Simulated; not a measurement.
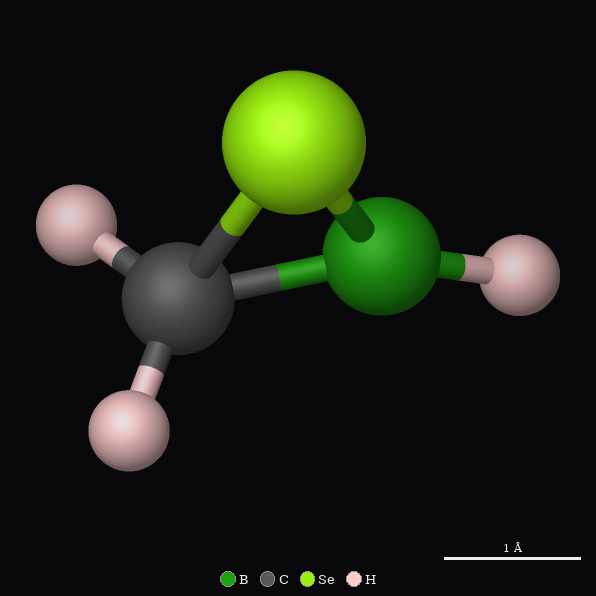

(Drawn from a calculation with the program.)

Rendered structure (ball-and-stick style).

Question: What is the molecular formula?

Answer: CH₃BSe, 6 atoms: 1 carbon, 3 hydrogen, 1 boron and 1 selenium.

Question: Give the symmetry (Schoenflies symbol).

Answer: Cs.

Question: How many atoms are distinct by symmetry?

Answer: 5: 1 B, 1 C, 1 Se, 1 H, 2 H.

Timing: the run behind this (6 atoms in its input) took 18 s on 2 threads of Arm Neoverse V2. The host was shared, and the program was a development build.
